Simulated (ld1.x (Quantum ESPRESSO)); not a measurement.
# Pseudopotential generation for zinc: PAW, PBE

Do these settings give a usable potential? It is generated, then checked for transferability, scattering, ghosts and hardness.

Method: ld1.x (Quantum ESPRESSO) 7.5, PBE, scalar-relativistic.

## 1. Settings

Typed settings, in words:

```
element                 : zinc (Zn, Z = 30)
type                    : PAW
frozen core             : [Ne]
valence charge          : 20
reference configuration : 3s2 3p6 3d10 4s2 4p0
partial waves           : 3s (bound): rcut 0.90, rcutus 1.00 bohr; 4s (bound): rcut 0.90, rcutus 1.00 bohr; 3p (bound): rcut 1.25, rcutus 1.55 bohr; 4p (bound, empty): rcut 1.25, rcutus 1.55 bohr; 3d (bound): rcut 1.25, rcutus 1.60 bohr; 3d channel at 1.8 Ry: rcut 1.25, rcutus 1.60 bohr
local potential         : all-electron potential smoothed inside 0.80 bohr (lloc = -1)
core correction         : not asked for
augmentation charge     : PSQ, inside the norm-conserving radii
```

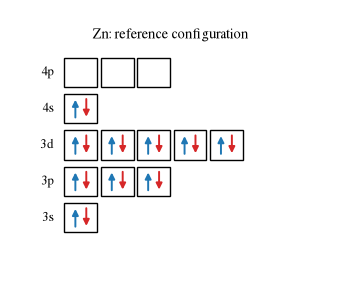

The outer shells as boxes. The arrows follow Hund's rule for the drawing; the calculation itself is spin-unpolarised.

An earlier all-electron run gives the scale for the radii.

All-electron outer shells of the reference configuration (PBE, scalar-relativistic, ld1.x):

```json
{"shell": "2s", "level (eV)": "-1158.33", "outermost node (bohr)": "0.07", "outermost maximum (bohr)": "0.19"}
{"shell": "2p", "level (eV)": "-1004.03", "outermost node (bohr)": "–", "outermost maximum (bohr)": "0.15"}
{"shell": "3s", "level (eV)": "-129.23", "outermost node (bohr)": "0.28", "outermost maximum (bohr)": "0.59"}
{"shell": "3p", "level (eV)": "-83.40", "outermost node (bohr)": "0.25", "outermost maximum (bohr)": "0.59"}
{"shell": "3d", "level (eV)": "-10.14", "outermost node (bohr)": "–", "outermost maximum (bohr)": "0.57"}
{"shell": "4s", "level (eV)": "-5.98", "outermost node (bohr)": "0.85", "outermost maximum (bohr)": "2.09"}
{"shell": "4p", "level (eV)": "-1.12", "outermost node (bohr)": "0.92", "outermost maximum (bohr)": "3.08"}
```

## 2. Generating the potential

File Zn.in:

```
 &input
   title='Zn', zed=30., rel=1, dft='PBE', iswitch=3,
   config='[Ar] 3d10 4s2 4p0',
   nld=3, rlderiv=1.75, eminld=-11.0, emaxld=5.0, deld=0.04
 /
 &inputp
   pseudotype=3, lpaw=.true., tm=.true., lloc=-1, rcloc=0.80,
   nlcc=.false.,
   which_augfun='PSQ', rmatch_augfun_nc=.true.,
   file_pseudopw='Zn.UPF', file_wfcaegen='ae.wfc', file_wfcncgen='nc.wfc', file_beta='beta', file_chi='chi', file_wfcusgen='us.wfc'
 /
6
3S  1  0   2.00   0.00  0.90  1.00  0.0
4S  2  0   2.00   0.00  0.90  1.00  0.0
3P  2  1   6.00   0.00  1.25  1.55  0.0
4P  3  1   0.00   0.00  1.25  1.55  0.0
3D  3  2  10.00   0.00  1.25  1.60  0.0
3D  3  2   0.00   1.80  1.25  1.60  0.0
 &test
   configts(1)='3s2 3p6 3d10 4s2 4p0'
 /
```

Run with:

```console
$ ld1.x < Zn.in > Zn.out
```

The output, Zn.out (without the banner and most projector matrices):

```text
     Program LD1 v.7.5
     --------------------------- All-electron run ----------------------------

     Zn
     scalar relativistic calculation

     atomic number is 30.00
     dft =PBE   lsd =0 sic =0 latt =0  beta=0.20 tr2=1.0E-14
     Exchange-correlation= PBE
                           (   1   4   3   4   0   0   0)
     mesh =1201 r(mesh) =  99.36527 a.u. xmin = -7.00 dx = 0.01250
     1 Ry =  13.60569312 eV, c = 137.03599908

     n l     nl                  e(Ry)          e(Ha)          e(eV)
     1 0     1S 1( 2.00)      -700.1289      -350.0645     -9525.7391
     2 0     2S 1( 2.00)       -85.1358       -42.5679     -1158.3320
     2 1     2P 1( 6.00)       -73.7947       -36.8974     -1004.0284
     3 0     3S 1( 2.00)        -9.4984        -4.7492      -129.2320
     3 1     3P 1( 6.00)        -6.1299        -3.0650       -83.4022
     3 2     3D 1(10.00)        -0.7453        -0.3726       -10.1401
     4 0     4S 1( 2.00)        -0.4394        -0.2197        -5.9784
     4 1     4P 1( 0.00)        -0.0820        -0.0410        -1.1157

     final scf error:  2.0E-15 reached in  27 iterations

     Etot =   -3592.040867 Ry,   -1796.020433 Ha,  -48872.205716 eV

     Ekin =    3649.231452 Ry,    1824.615726 Ha,   49650.323265 eV
     Encl =   -8655.752198 Ry,   -4327.876099 Ha, -117767.508157 eV
     Eh   =    1557.506062 Ry,     778.753031 Ha,   21190.949512 eV
     Exc  =    -143.026182 Ry,     -71.513091 Ha,   -1945.970336 eV

     normalization and overlap integrals

     s(1S/1S) =  1.000000  <r> =   0.0503  <r2> =    0.0034  r(max) =   0.0329
     s(2S/2S) =  1.000000  <r> =   0.2262  <r2> =    0.0604  r(max) =   0.1894
     s(2P/2P) =  1.000000  <r> =   0.1983  <r2> =    0.0482  r(max) =   0.1513
     s(3S/3S) =  1.000000  <r> =   0.6810  <r2> =    0.5360  r(max) =   0.5908
     s(3P/3P) =  1.000000  <r> =   0.7133  <r2> =    0.6015  r(max) =   0.5908
     s(3D/3D) =  1.000000  <r> =   0.9115  <r2> =    1.1324  r(max) =   0.5691
     s(4S/4S) =  1.000000  <r> =   2.6547  <r2> =    8.2934  r(max) =   2.0882
     s(4P/4P) =  1.000000  <r> =   4.3426  <r2> =   23.2889  r(max) =   3.0765

     ------------------------ End of All-electron run ------------------------

     --------------------- Generating PAW atomic setup --------------------

      Generating local potential from pseudized AE potential:
      Matching radius rcloc =   0.8000

      Local pseudo, rcloc= 0.798 Estimated cut-off energy=    39.08 Ry

      Computing core charge for PAW:

       r > 0.31 : true rho core
       r < 0.31 : rho core = a sin(br)/r    a=  87.43  b=   8.42

      Integrated core pseudo-charge :   4.46
      Wfc-us  3S rcutus= 0.999  Estimated cut-off energy=    52.62 Ry
      Wfc-us  4S rcutus= 0.999  Estimated cut-off energy=   102.18 Ry
      Wfc-us  3P rcutus= 1.566  Estimated cut-off energy=    35.83 Ry
      Wfc-us  4P rcutus= 1.566  Estimated cut-off energy=    27.46 Ry
      Wfc-us  3D rcutus= 1.606  Estimated cut-off energy=    45.62 Ry
      Wfc-us  3D rcutus= 1.606  Estimated cut-off energy=    84.21 Ry

     Required augmentation: PSQ   radius:    1.600000

     Q pseudized with Bessel functions
     Expected ecutrho=     428.5412 due to l1=  0   l2=  2

     Estimated PAW energy = -549.860730 Ryd

     The PAW screened D coefficients
    20.60167     6.03594     0.00000     0.00000     0.00000     0.00000
     6.03594     1.70081     0.00000     0.00000     0.00000     0.00000
     0.00000     0.00000    -4.51929    -0.37342     0.00000     0.00000
     0.00000     0.00000    -0.37342     0.04801     0.00000     0.00000
     0.00000     0.00000     0.00000     0.00000    -1.26970    -0.33188
     0.00000     0.00000     0.00000     0.00000    -0.33188    -5.41872

     The PAW descreened D coefficients (US)
     4.08982     0.42924     0.00000     0.00000     0.00000     0.00000
     0.42924    -1.48477     0.00000     0.00000     0.00000     0.00000
     0.00000     0.00000    13.91362     2.35903     0.00000     0.00000
     0.00000     0.00000     2.35903     0.40928     0.00000     0.00000
     0.00000     0.00000     0.00000     0.00000    13.29237     8.16813
     0.00000     0.00000     0.00000     0.00000     8.16813   -36.89694

     ------------------- End of pseudopotential generation -------------------

     [... the all-electron block is printed once more ...]


     Computing logarithmic derivative in   1.74207
     Computing logarithmic derivative in   1.74207
     Computing the partial wave expansion
     R is outside the sphere for l=    0 j= 0.00
     R is outside the sphere for l=    0 j= 0.00
     R is outside the sphere for l=    1 j= 0.00
     R is outside the sphere for l=    1 j= 0.00
     R is outside the sphere for l=    2 j= 0.00
     R is outside the sphere for l=    2 j= 0.00

     ---------------------- Testing the pseudopotential ----------------------

     Zn
     scalar relativistic calculation

     atomic number is 30.00   valence charge is 20.00
     dft = SLA  PW   PBX  PBC   lsd =0 sic =0 latt =0  beta=0.20 tr2=1.0E-14
     mesh =1201 r(mesh) =  99.36527 xmin = -7.00 dx = 0.01250

     n l     nl             e AE (Ry)        e PS (Ry)    De AE-PS (Ry)
     1 0     3S   1( 2.00)       -9.49837       -9.49833       -0.00005
     2 1     3P   1( 6.00)       -6.12995       -6.12991       -0.00004
     3 2     3D   1(10.00)       -0.74529       -0.74526       -0.00003
     2 0     4S   1( 2.00)       -0.43941       -0.43939       -0.00001
     3 1     4P   1( 0.00)       -0.08200       -0.08200       -0.00000

     eps = 8.9E-15  iter =  8

     Etot =   -3592.040867 Ry,   -1796.020433 Ha,  -48872.205716 eV
     Etotps =  -549.860689 Ry,    -274.930344 Ha,   -7481.235791 eV

     Ekin =     502.503066 Ry,     251.251533 Ha,    6836.902510 eV
     Encl =   -1311.992947 Ry,    -655.996473 Ha,  -17850.573413 eV
     Ehrt =     402.655612 Ry,     201.327806 Ha,    5478.408690 eV
     Ecxc =    -143.026420 Ry,     -71.513210 Ha,   -1945.973578 eV

     ---------------------- End of pseudopotential test ----------------------
```

It took 1.4 s on 1 thread of Neoverse-V1, shared host. (Generation and the later configuration tests together.)

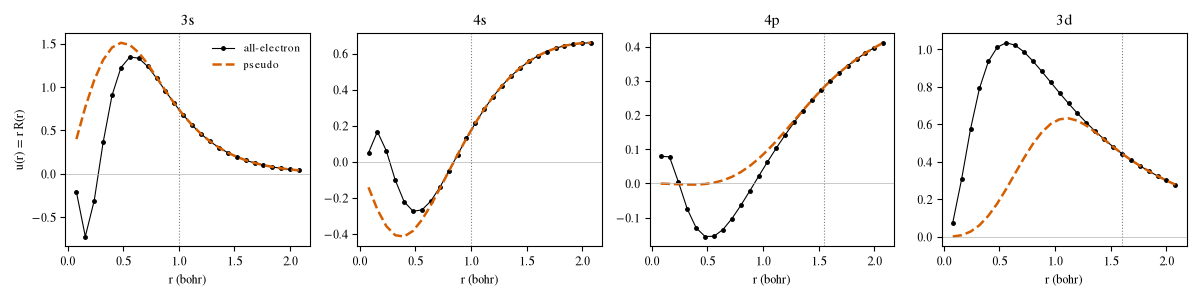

All-electron and pseudo partial waves (3s, 4s, 4p, 3d), with the matching radii dotted. The curves join 26 sampled radii, too few to resolve the innermost nodes.

## 3. Transferability test

File Zn.test.in:

```
 &input
   title='Zn', zed=30., rel=1, dft='PBE', iswitch=2,
   config='[Ar] 3d10 4s2 4p0'
 /
 &test
   file_pseudo='Zn.UPF', nconf=8,
   configts(1)='3s2 3p6 3d10 4s2 4p0',
   configts(2)='3s2 3p6 3d10 4s1 4p0',
   configts(3)='3s2 3p6 3d10 4s0 4p0',
   configts(4)='3s2 3p6 3d9 4s0 4p0',
   configts(5)='3s2 3p6 3d9 4s2 4p0',
   configts(6)='3s2 3p6 3d9 4s2 4p1',
   configts(7)='3s1 3p6 3d10 4s2 4p0',
   configts(8)='3s2 3p6 3d10 4s1 4p1'
 /
```

Run with:

```console
$ ld1.x < Zn.test.in > Zn.test.out
```

Zn.test.out, the pseudopotential blocks:

```text
     ---------------------- Testing the pseudopotential ----------------------

     Zn
     scalar relativistic calculation

     atomic number is 30.00   valence charge is 20.00
     dft =SLA  PW   PBX  PBC   lsd =0 sic =0 latt =0  beta=0.20 tr2=1.0E-14
     mesh =1201 r(mesh) =  99.36527 xmin = -7.00 dx = 0.01250

     n l     nl             e AE (Ry)        e PS (Ry)    De AE-PS (Ry)
     1 0     3S   1( 2.00)       -9.49837       -9.49833       -0.00005
     2 1     3P   1( 6.00)       -6.12995       -6.12991       -0.00004
     3 2     3D   1(10.00)       -0.74529       -0.74526       -0.00003
     2 0     4S   1( 2.00)       -0.43941       -0.43939       -0.00001
     3 1     4P   1( 0.00)       -0.08200       -0.08200       -0.00000

     eps = 8.9E-15  iter =  8

     Etot =   -3592.040867 Ry,   -1796.020433 Ha,  -48872.205716 eV
     Etotps =  -549.860689 Ry,    -274.930344 Ha,   -7481.235791 eV

     Ekin =     502.503066 Ry,     251.251533 Ha,    6836.902510 eV
     Encl =   -1311.992947 Ry,    -655.996473 Ha,  -17850.573413 eV
     Ehrt =     402.655612 Ry,     201.327806 Ha,    5478.408690 eV
     Ecxc =    -143.026420 Ry,     -71.513210 Ha,   -1945.973578 eV

     ---------------------- End of pseudopotential test ----------------------

     ---------------------- Testing the pseudopotential ----------------------

     Zn
     scalar relativistic calculation

     atomic number is 30.00   valence charge is 20.00
     dft =SLA  PW   PBX  PBC   lsd =0 sic =0 latt =0  beta=0.20 tr2=1.0E-14
     mesh =1201 r(mesh) =  99.36527 xmin = -7.00 dx = 0.01250

     n l     nl             e AE (Ry)        e PS (Ry)    De AE-PS (Ry)
     1 0     3S   1( 2.00)      -10.20896      -10.20740       -0.00155
     2 1     3P   1( 6.00)       -6.84159       -6.84019       -0.00139
     3 2     3D   1(10.00)       -1.45234       -1.45114       -0.00119
     2 0     4S   1( 1.00)       -1.02881       -1.02892        0.00011
     3 1     4P   1( 0.00)       -0.57164       -0.57174        0.00010

     eps = 9.9E-17  iter = 10

     Etot =   -3591.314101 Ry,   -1795.657050 Ha,  -48862.317563 eV
     Etotps =  -549.133798 Ry,    -274.566899 Ha,   -7471.345938 eV
     dEtot_ae =       0.726766 Ry
     dEtot_ps =       0.726891 Ry,   Delta E=      -0.000125 Ry

     Ekin =     501.889202 Ry,     250.944601 Ha,    6828.550464 eV
     Encl =   -1297.321878 Ry,    -648.660939 Ha,  -17650.963359 eV
     Ehrt =     388.911745 Ry,     194.455872 Ha,    5291.413850 eV
     Ecxc =    -142.612866 Ry,     -71.306433 Ha,   -1940.346892 eV

     ---------------------- End of pseudopotential test ----------------------

     ---------------------- Testing the pseudopotential ----------------------

     Zn
     scalar relativistic calculation

     atomic number is 30.00   valence charge is 20.00
     dft =SLA  PW   PBX  PBC   lsd =0 sic =0 latt =0  beta=0.20 tr2=1.0E-14
     mesh =1201 r(mesh) =  99.36527 xmin = -7.00 dx = 0.01250

     n l     nl             e AE (Ry)        e PS (Ry)    De AE-PS (Ry)
     1 0     3S   1( 2.00)      -11.03312      -11.02714       -0.00598  !
     2 1     3P   1( 6.00)       -7.66650       -7.66102       -0.00548  !
     3 2     3D   1(10.00)       -2.26787       -2.26303       -0.00484
     2 0     4S   1( 0.00)       -1.69262       -1.69269        0.00007
     3 1     4P   1( 0.00)       -1.15083       -1.15117        0.00034

     eps = 7.4E-15  iter = 22

     Etot =   -3589.958585 Ry,   -1794.979293 Ha,  -48843.874834 eV
     Etotps =  -547.778011 Ry,    -273.889006 Ha,   -7452.899523 eV
     dEtot_ae =       2.082281 Ry
     dEtot_ps =       2.082677 Ry,   Delta E=      -0.000396 Ry

     Ekin =     500.723620 Ry,     250.361810 Ha,    6812.691918 eV
     Encl =   -1280.102585 Ry,    -640.051292 Ha,  -17416.682932 eV
     Ehrt =     373.774601 Ry,     186.887300 Ha,    5085.462515 eV
     Ecxc =    -142.173648 Ry,     -71.086824 Ha,   -1934.371024 eV

     ---------------------- End of pseudopotential test ----------------------
```

5 tests gave no usable energy difference (3s2 3p6 3d9 4s0 4p0; 3s2 3p6 3d9 4s2 4p0; 3s2 3p6 3d9 4s2 4p1; 3s1 3p6 3d10 4s2 4p0; others); the test run stopped with "negative rho".

Energies count from the reference configuration 3s2 3p6 3d10 4s2 4p0; the error is all-electron less pseudo.

```tsv
valence configuration	charge	ΔE all-electron (eV)	error AE − PS (meV)
3s2 3p6 3d10 4s1 4p0	+1	9.888	-1.7
3s2 3p6 3d10 4s0 4p0	+2	28.331	-5.4
```

## 4. Scattering by logarithmic derivatives

Taken from the files of the generation run. The phase is arctan(r·u′/u) with u = r·R, unwrapped, with energies in Ry. A pole is an energy at which the radial function vanishes at the test radius. The pseudo phase is shifted by a multiple of π to meet the all-electron one at the reference energy. Levels narrower than the energy grid can be missing from the poles. Left out: d, where the overlap operator is not positive , so their phases aren't trusted. The last column is the largest difference on the grid between −1 and +1 Ry.

| channel | radius (bohr) | reference (Ry) | poles AE | poles PS | window around the reference with phases within 0.05 rad (Ry) | largest difference near zero (rad) |
| --- | --- | --- | --- | --- | --- | --- |
| s | 1.74 | -0.44 | -9.43 | -9.43 | the whole range | 0.000 |
| p | 1.74 | -0.08 | -6.00 | -6.00 | the whole range | 0.003 |

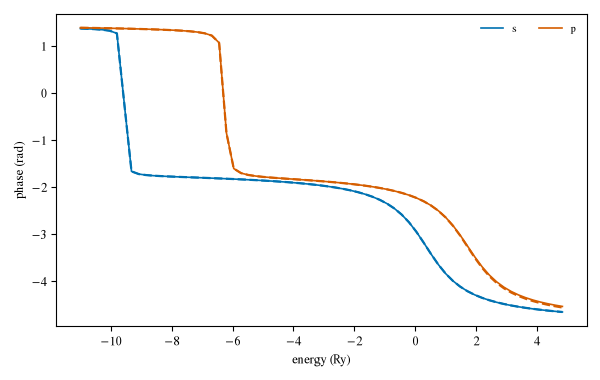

All-electron (solid) and pseudo (dashed) phases against energy.

## 5. Cutoff and ghost test in a Bessel basis

A separate test, outside the generator: the pseudo-atom's Hamiltonian at the reference potential is diagonalised in spherical Bessel functions j_l(qr) that vanish at 20 bohr, with q² up to the cutoff.

No cutoffs are read. The overlap operator is not positive in d (lowest eigenvalue -0.854), so the test is not defined there. The ghost test is not conclusive.

## 6. What came out

```
                                                quantity                                                  value
                                                 cutoffs                                         not determined
                                            bound ghosts                                         not determined
                            largest test error (AE − PS)  -5.4 meV, for 3s2 3p6 3d10 4s0 4p0 (5 tests unsolved)
largest phase difference near zero energy, channels read                                              0.003 rad
         lowest eigenvalue of the overlap (Bessel basis)                                             -0.854 (d)
               density cutoff estimated by the generator                                                 429 Ry
```

**Reading.** The overlap operator is not positive definite in d, so a plane-wave run would break down once the basis is large enough. The worst unpolarised test, 3s2 3p6 3d10 4s0 4p0, is off by 5.4 meV on 28.3 eV; by total energies transferability rates as good where solved. The test run broke off, so later configurations gave nothing; the verdict rests on few tests. No cutoffs are read. Ghosts could not be judged. Near zero energy the phases of the channels with partial waves that could be evaluated agree within 0.003 rad. These are tests on the free atom; a crystal test is still owed.
